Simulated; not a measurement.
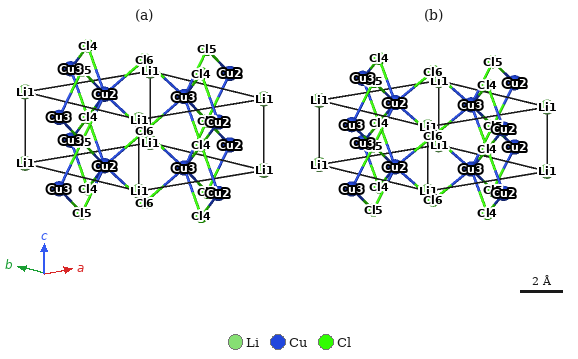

The structure of crystalline LiCu2Cl3 (built on the YB2Ru3-191 type type) before (left) and after (right) a relaxation, at one scale.

Style: ball-and-stick. Shown: the cell of the calculation, from a free direction.

The calculation used DFT, PBEsol, plane waves, PAW. (plane-wave cutoff 420 eV; k-point mesh 6 × 6 × 6; occupations fermi dirac; smearing width 0.03 eV; no spin polarisation; cell and atoms relaxed; force threshold 0.01 eV/Å; at most 120 steps)

What changed between the two?

Answer. The energy falls by 113 meV per atom in 3 accepted moves (4 points after the start). All forces vanish by symmetry, so only the cell relaxes. The pressure goes from −6.01 to −0.02 GPa. At 1 point the geometry stayed and the basis and grid were re-selected for the new cell (energy shift of 0.9 meV per atom at most each time). The atoms keep their places relative to the cell (all moves are under 0.005 Å). The volume changes by −18.1 %, with a = b 6.721 → 6.413 Å (−4.6 %), c 3.709 → 3.337 Å (−10.0 %). Some distances before and after: Cu2–Cl4 2.684 → 2.492 Å. Among the angles between lasting bonds that change: Cu2–Cl6–Cu3 92.6° → 95.9°, Cu2–Cl6–Cu2 87.4° → 84.1°, Cl4–Cu2–Cl4 87.4° → 84.1°. The space group stays P6/mmm (No. 191).

The PBEsol relaxation behind this (6 atoms in its input) took 19 s (wall time) on 2 threads of Arm Neoverse V2, with a peak memory of 0.48 GiB. Command: `dft run input.yaml --threads 2 --pin off --max-ram 2211MiB --backend cpu --events-out ev --progress --plain --runs-dir out`. The host was shared, so the time is rough. The program was a development build.
